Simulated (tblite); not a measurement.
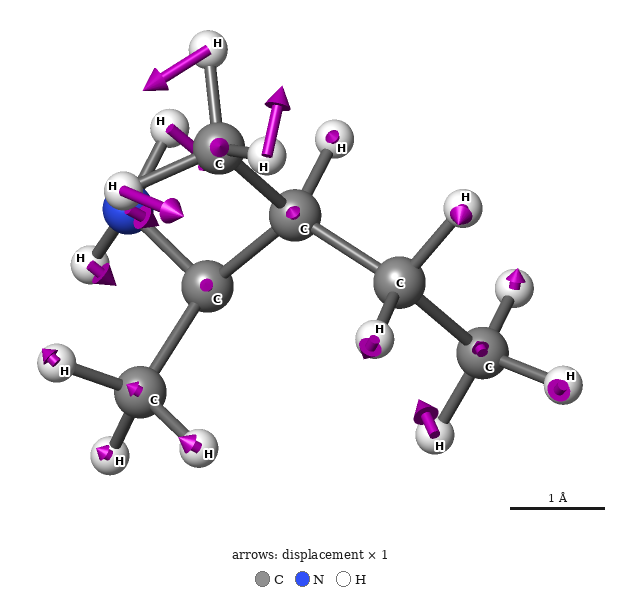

A relaxation of C₆H₁₄N (multiplicity 2). The starting structure is drawn; purple arrows show the displacements, at their true length. The two geometries are superimposed by the best rigid fit.

The picture is a ball-and-stick view, seen at a tilt.

These are results of GFN2-xTB geometry optimisation, gas phase (tblite), not measurements. 

Which element moves most?

Answer. Hydrogen: up to 1.06 Å, against 0.45 Å for nitrogen.

What did the optimiser do to the structure, and how much energy did it gain?

Answer. The largest move after the best rigid fit is that of an H atom, 1.06 Å. By element the largest moves are H 1.06 Å, N 0.45 Å, C 0.22 Å. Among the contacts that change: C–C 1.463 → 1.539 Å, C–N 1.453 → 1.407 Å, C–H 1.126 → 1.087 Å, H–N 1.040 → 1.012 Å. Among the angles between lasting bonds that change: C–C–C 118.2° → 111.9°, C–C–H 103.4° → 109.6°, C–C–H 114.8° → 109.3°. Among other motions, groups turn about C–C by about 50°. After 132 geometry steps the energy has fallen by 0.668 eV. The run took 0.72 s on 1 thread of Arm Neoverse V2 (shared host).
